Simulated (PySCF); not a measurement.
# Geometry relaxation of C$_{5}$H$_{8}$ (part 1 of 3)

System: C$_{5}$H$_{8}$ (cis-1,3-Pentadiene).
Method: HF/3-21G, RHF (PySCF 2.14.0).

The geometry comes from this level: GFN2-xTB symmetrised. Figures and captions count atoms from 1; the log counts them from 0 in places.

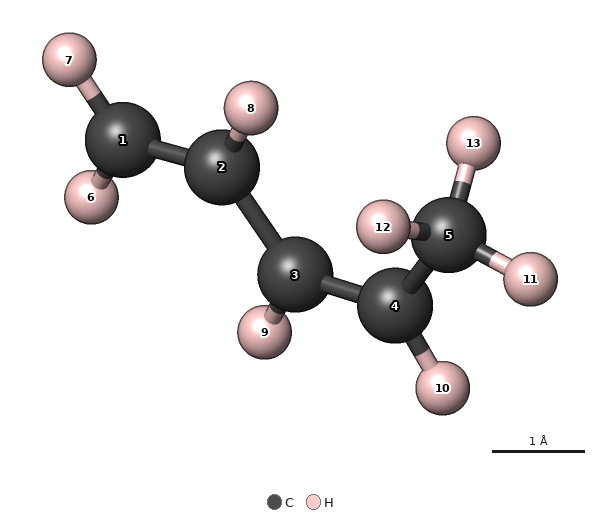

The structure as given in the input (ball-and-stick view, seen at a tilt; atoms are numbered from 1 in the order of the input).

## Summary

- outcome: converged
- total energy: −192.878808 hartree
- basis functions: 61
- HOMO: −8.54 eV
- LUMO: 3.57 eV
- zero-point energy: 0.122116 hartree
- dipole moment: 0.38 D
- wavenumbers, lowest and highest: 90i and 3395 cm⁻¹
- hardware: 1 thread of Intel Xeon @ 2.50GHz (Skylake/Cascade Lake), 128 GiB of memory available, shared host
- wall time: 62 s
- peak memory: 0.16 GiB

## Input (job.py)
```python
import numpy
from pyscf import gto, scf, symm
from pyscf.hessian import thermo
from pyscf.geomopt.geometric_solver import kernel as optimise

mol = gto.M(
    atom=[
    ('C', (0.053066, 1.153326, -2.029709)),
    ('C', (0.299146, 0.501546, -0.897609)),
    ('C', (-0.740594, 0.024446, -0.013449)),
    ('C', (-0.537714, -0.629664, 1.131691)),
    ('C', (0.800256, -0.984464, 1.701351)),
    ('H', (-0.953984, 1.363426, -2.352119)),
    ('H', (0.843026, 1.502226, -2.672569)),
    ('H', (1.320426, 0.306666, -0.600449)),
    ('H', (-1.754554, 0.227646, -0.333509)),
    ('H', (-1.395974, -0.939234, 1.712561)),
    ('H', (0.688256, -1.529044, 2.635141)),
    ('H', (1.393945, -0.089166, 1.881986)),
    ('H', (1.358403, -1.619336, 1.012618)),
],
    max_memory=1860,
    basis='3-21g',
    verbose=3,
)

mf = scf.RHF(mol)
mf.conv_tol = 1e-10
converged, mol_eq = optimise(mf, maxsteps=80)
print('converged:', converged)
print(mol_eq.tostring())

mf.reset(mol_eq)
mol = mol_eq
mf.kernel()
etot = mf.e_tot
print('E = %.10f Eh' % etot)
hess = mf.Hessian().kernel()
modes = thermo.harmonic_analysis(mol, hess)
print('frequencies (1/cm)', numpy.round(modes['freq_wavenumber'], 1))
symm.geom.TOLERANCE = 1e-3  # for the symmetry number
th = thermo.thermo(mf, modes['freq_au'], 298.15, 101325)
thermo.dump_thermo(mol, th)
```

Run as:
```bash
OMP_NUM_THREADS=1 python job.py
```

## Log
```
#|     Arguments passed to driver run_optimizer():      |#
customengine              <pyscf.geomopt.geometric_solver.PySCFEngine object>
maxiter                   80
----------------------------------------------------------
Custom engine selected.
Bonds will be generated from interatomic distances less than 1.20 times sum of covalent radii
39 internal coordinates being used (instead of 39 Cartesians)
Internal coordinate system (atoms numbered from 1):
Distance 1-2
Distance 1-6
Distance 1-7
Distance 2-3
Distance 2-8
Distance 3-4
Distance 3-9
Distance 4-5
Distance 4-10
Distance 5-11
Distance 5-12
Distance 5-13
Angle 2-1-7
Angle 6-1-7
Angle 1-2-8
Angle 3-2-8
Angle 2-3-9
Angle 4-3-9
Angle 3-4-10
Angle 5-4-10
Angle 4-5-11
Angle 4-5-12
Angle 4-5-13
Angle 11-5-12
Angle 11-5-13
Angle 12-5-13
Out-of-Plane 1-2-6-7
Out-of-Plane 2-1-3-8
Out-of-Plane 3-2-4-9
Out-of-Plane 4-3-5-10
Dihedral 6-1-2-3
Dihedral 6-1-2-8
Dihedral 7-1-2-3
Dihedral 7-1-2-8
Dihedral 1-2-3-4
Dihedral 1-2-3-9
Dihedral 8-2-3-4
Dihedral 8-2-3-9
Dihedral 2-3-4-5
Dihedral 2-3-4-10
Dihedral 9-3-4-5
Dihedral 9-3-4-10
Dihedral 3-4-5-11
Dihedral 3-4-5-12
Dihedral 3-4-5-13
Dihedral 10-4-5-11
Dihedral 10-4-5-12
Dihedral 10-4-5-13
Translation-X 1-13
Translation-Y 1-13
Translation-Z 1-13
Rotation-A 1-13
Rotation-B 1-13
Rotation-C 1-13
<class 'geometric.internal.Distance'> : 12
<class 'geometric.internal.Angle'> : 14
<class 'geometric.internal.OutOfPlane'> : 4
<class 'geometric.internal.Dihedral'> : 18
<class 'geometric.internal.TranslationX'> : 1
<class 'geometric.internal.TranslationY'> : 1
<class 'geometric.internal.TranslationZ'> : 1
<class 'geometric.internal.RotationA'> : 1
<class 'geometric.internal.RotationB'> : 1
<class 'geometric.internal.RotationC'> : 1
> ===== Optimization Info: ====
> Job type: Energy minimization
> Maximum number of optimization cycles: 80
> Initial / maximum trust radius (Angstrom): 0.100 / 0.300
> Convergence Criteria:
> Will converge when all 5 criteria are reached:
>  |Delta-E| < 1.00e-06
>  RMS-Grad  < 3.00e-04
>  Max-Grad  < 4.50e-04
>  RMS-Disp  < 1.20e-03
>  Max-Disp  < 1.80e-03
> === End Optimization Info ===

Geometry optimization cycle 1
Cartesian coordinates (Angstrom)
 Atom        New coordinates             dX        dY        dZ
   C   0.053066   1.153326  -2.029709    0.000000 -0.000000  0.000000
   C   0.299146   0.501546  -0.897609    0.000000  0.000000  0.000000
   C  -0.740594   0.024446  -0.013449    0.000000  0.000000  0.000000
   C  -0.537714  -0.629664   1.131691    0.000000  0.000000  0.000000
   C   0.800256  -0.984464   1.701351   -0.000000  0.000000  0.000000
   H  -0.953984   1.363426  -2.352119    0.000000  0.000000  0.000000
   H   0.843026   1.502226  -2.672569   -0.000000  0.000000  0.000000
   H   1.320426   0.306666  -0.600449    0.000000  0.000000  0.000000
   H  -1.754554   0.227646  -0.333509    0.000000  0.000000  0.000000
   H  -1.395974  -0.939234   1.712561    0.000000  0.000000  0.000000
   H   0.688256  -1.529044   2.635141    0.000000  0.000000  0.000000
   H   1.393945  -0.089166   1.881986    0.000000  0.000000  0.000000
   H   1.358403  -1.619336   1.012618    0.000000  0.000000  0.000000

WARN: Mole.unit (angstrom) is changed to Bohr

converged SCF energy = -192.877810394277
--------------- RHF_Scanner gradients ---------------
         x                y                z
0 C    -0.0028011089     0.0025787020    -0.0048081259
1 C    -0.0107514071    -0.0074323171     0.0133813336
2 C     0.0124062148     0.0095755374    -0.0169507720
3 C     0.0161909323    -0.0067521417     0.0114010705
4 C    -0.0107550109     0.0035258907    -0.0014202107
5 H    -0.0024822667     0.0006110287    -0.0008479048
6 H     0.0019827994     0.0013241069    -0.0021496597
7 H     0.0043658375    -0.0018449361     0.0030418715
8 H    -0.0041677615     0.0015794090    -0.0029060742
9 H    -0.0031300564    -0.0023379331     0.0042292755
10 H    -0.0017870255    -0.0029629447     0.0020955348
11 H     0.0004093031     0.0035582589    -0.0020711290
12 H     0.0005195496    -0.0014226608    -0.0029952098
----------------------------------------------
cycle 1: E = -192.877810394  dE = -192.878  norm(grad) = 0.0405434
Step    0 : Gradient = 1.124e-02/2.309e-02 (rms/max) Energy = -192.8778103943
Hessian Eigenvalues: 2.30000e-02 2.30000e-02 2.30000e-02 ... 3.87965e-01 5.85007e-01 5.96727e-01

Geometry optimization cycle 2
Cartesian coordinates (Angstrom)
 Atom        New coordinates             dX        dY        dZ
   C   0.043743   1.170957  -2.057987   -0.009323  0.017631 -0.028278
   C   0.281864   0.521754  -0.932555   -0.017282  0.020208 -0.034946
   C  -0.739809   0.021617  -0.009906    0.000785 -0.002829  0.003543
   C  -0.527677  -0.627402   1.122745    0.010037  0.002262 -0.008946
   C   0.809920  -1.004423   1.731956    0.009664 -0.019959  0.030605
   H  -0.956068   1.385352  -2.386909   -0.002084  0.021926 -0.034790
   H   0.837677   1.511248  -2.692822   -0.005349  0.009022 -0.020253
   H   1.304250   0.339009  -0.660919   -0.016176  0.032343 -0.060470
   H  -1.757516   0.211281  -0.299665   -0.002962 -0.016365  0.033844
   H  -1.393428  -0.925402   1.683322    0.002546  0.013832 -0.029239
   H   0.671299  -1.537756   2.662602   -0.016957 -0.008712  0.027461
   H   1.415848  -0.129610   1.943988    0.021903 -0.040444  0.062002
   H   1.383600  -1.648251   1.072085    0.025197 -0.028915  0.059467
converged SCF energy = -192.878387688434
--------------- RHF_Scanner gradients ---------------
         x                y                z
0 C     0.0046246020     0.0005570189    -0.0009802500
1 C    -0.0068755460     0.0011464665    -0.0016624136
2 C     0.0017883129    -0.0019498218     0.0032056706
3 C     0.0004402030     0.0009661803    -0.0019913588
4 C    -0.0023679597    -0.0005720266     0.0026887194
5 H     0.0004477473    -0.0002434580     0.0003652258
6 H    -0.0003749184    -0.0000065782    -0.0000874842
7 H    -0.0011811743     0.0009007694    -0.0015631959
8 H     0.0006423046    -0.0003815779     0.0007197687
9 H     0.0000435655     0.0007203295    -0.0012831645
10 H     0.0013515790     0.0000694444    -0.0005334086
11 H     0.0006596731    -0.0009550638     0.0003488048
12 H     0.0008016110    -0.0002516827     0.0007730863
----------------------------------------------
cycle 2: E = -192.878387688  dE = -0.000577294  norm(grad) = 0.0110845
Step    1 : Displace = 4.515e-02/7.720e-02 (rms/max) Trust = 1.000e-01 (=) Grad = 3.074e-03/7.166e-03 (rms/max) E (change) = -192.8783876884 (-5.773e-04) Quality = 0.488
Hessian Eigenvalues: 2.29980e-02 2.30000e-02 2.30000e-02 ... 4.86539e-01 5.86149e-01 5.98975e-01

Geometry optimization cycle 3
Cartesian coordinates (Angstrom)
 Atom        New coordinates             dX        dY        dZ
   C   0.069310   1.137233  -1.999499    0.025567 -0.033724  0.058487
   C   0.307174   0.489953  -0.877758    0.025310 -0.031801  0.054797
   C  -0.782046   0.019399  -0.004525   -0.042237 -0.002218  0.005381
   C  -0.575940  -0.627579   1.123443   -0.048263 -0.000177  0.000698
   C   0.809254  -0.967678   1.664000   -0.000665  0.036746 -0.067956
   H  -0.925861   1.355276  -2.335452    0.030208 -0.030076  0.051457
   H   0.866655   1.473660  -2.628589    0.028978 -0.037588  0.064233
   H   1.317361   0.292792  -0.580651    0.013111 -0.046217  0.080268
   H  -1.786510   0.223948  -0.318654   -0.028994  0.012667 -0.018989
   H  -1.421966  -0.935952   1.702280   -0.028539 -0.010550  0.018958
   H   0.730348  -1.499909   2.599992    0.059049  0.037848 -0.062610
   H   1.398723  -0.078682   1.853067   -0.017125  0.050928 -0.090921
   H   1.367201  -1.594088   0.978282   -0.016399  0.054163 -0.093803
converged SCF energy = -192.877852512135
--------------- RHF_Scanner gradients ---------------
         x                y                z
0 C    -0.0034076596    -0.0028990944     0.0055616898
1 C     0.0122960061    -0.0001486739    -0.0001755216
2 C    -0.0087258744    -0.0011331399     0.0021307601
3 C    -0.0076519691     0.0025838092    -0.0045236422
4 C     0.0041212100     0.0014590467    -0.0034032814
5 H     0.0011224726     0.0000480735    -0.0002143449
6 H    -0.0012753323    -0.0012898398     0.0021288807
7 H    -0.0000913810     0.0007004205    -0.0012837503
8 H     0.0007448341    -0.0014234193     0.0026180324
9 H     0.0004332229     0.0017012966    -0.0029940068
10 H     0.0007934673     0.0018213900    -0.0019888053
11 H     0.0007725575    -0.0022224600     0.0006924044
12 H     0.0008684459     0.0008025907     0.0014515853
----------------------------------------------
cycle 3: E = -192.877852512  dE = 0.000535176  norm(grad) = 0.0212304
Step    2 : Displace = 7.556e-02/1.095e-01 (rms/max) Trust = 1.000e-01 (=) Grad = 5.888e-03/1.230e-02 (rms/max) E (change) = -192.8778525121 (+5.352e-04) Quality = -0.680
Hessian Eigenvalues: 2.29985e-02 2.30000e-02 2.30000e-02 ... 5.51799e-01 5.94057e-01 8.10854e-01

Geometry optimization cycle 4
Cartesian coordinates (Angstrom)
 Atom        New coordinates             dX        dY        dZ
   C   0.055119   1.152984  -2.026699   -0.014192  0.015751 -0.027199
   C   0.304965   0.504872  -0.903803   -0.002209  0.014918 -0.026044
   C  -0.756238   0.021070  -0.008390    0.025808  0.001671 -0.003865
   C  -0.555791  -0.628975   1.125306    0.020149 -0.001396  0.001863
   C   0.808058  -0.986032   1.696347   -0.001197 -0.018354  0.032347
   H  -0.946271   1.364508  -2.350964   -0.020410  0.009232 -0.015512
   H   0.844679   1.495115  -2.665225   -0.021976  0.021454 -0.036636
   H   1.321399   0.314789  -0.619215    0.004038  0.021997 -0.038564
   H  -1.764704   0.222561  -0.317167    0.021806 -0.001388  0.001487
   H  -1.411167  -0.932716   1.696479    0.010799  0.003236 -0.005801
   H   0.699791  -1.517885   2.631665   -0.030557 -0.017976  0.031673
   H   1.402445  -0.101487   1.896499    0.003722 -0.022805  0.043432
   H   1.371420  -1.620430   1.021102    0.004220 -0.026341  0.042820
converged SCF energy = -192.87868199455
--------------- RHF_Scanner gradients ---------------
         x                y                z
0 C    -0.0015437664    -0.0005015227     0.0012474164
1 C     0.0056696926     0.0000499393    -0.0002305822
2 C    -0.0035193937     0.0002270938    -0.0004794424
3 C    -0.0043839997    -0.0001974544     0.0003585424
4 C     0.0018576297     0.0004786002    -0.0016483650
5 H     0.0005464636    -0.0000092677    -0.0000781593
6 H    -0.0004637684    -0.0005567121     0.0008247347
7 H    -0.0004350736     0.0005388430    -0.0009781978
8 H     0.0006314266    -0.0007829811     0.0014716706
9 H     0.0002092244     0.0007727923    -0.0013549560
10 H     0.0005410941     0.0009456354    -0.0007232096
11 H     0.0004101370    -0.0012542157     0.0006938285
12 H     0.0004803338     0.0002892497     0.0008967195
----------------------------------------------
cycle 4: E = -192.878681995  dE = -0.000829482  norm(grad) = 0.00940721
Step    3 : Displace = 3.664e-02/5.043e-02 (rms/max) Trust = 3.778e-02 (-) Grad = 2.609e-03/5.675e-03 (rms/max) E (change) = -192.8786819946 (-8.295e-04) Quality = 0.942
Hessian Eigenvalues: 2.29985e-02 2.30000e-02 2.30000e-02 ... 5.49789e-01 5.93751e-01 8.80829e-01

Geometry optimization cycle 5
Cartesian coordinates (Angstrom)
 Atom        New coordinates             dX        dY        dZ
   C   0.065405   1.155488  -2.033548    0.010286  0.002505 -0.006850
   C   0.277942   0.504923  -0.902278   -0.027023  0.000051  0.001525
   C  -0.773302   0.019864  -0.004316   -0.017064 -0.001205  0.004074
   C  -0.546216  -0.628800   1.126982    0.009575  0.000175  0.001676
   C   0.813274  -0.984487   1.694174    0.005217  0.001545 -0.002173
   H  -0.928782   1.376430  -2.376420    0.017489  0.011921 -0.025456
   H   0.872375   1.490904  -2.656226    0.027696 -0.004210  0.008998
   H   1.290233   0.307430  -0.600846   -0.031165 -0.007359  0.018369
   H  -1.786124   0.217756  -0.309556   -0.021420 -0.004805  0.007611
   H  -1.392607  -0.940074   1.711240    0.018561 -0.007358  0.014761
   H   0.707337  -1.519971   2.629803    0.007546 -0.002086 -0.001862
   H   1.403434  -0.093687   1.885983    0.000990  0.007800 -0.010516
   H   1.370734  -1.617403   1.010943   -0.000686  0.003026 -0.010159
converged SCF energy = -192.878669629832
```
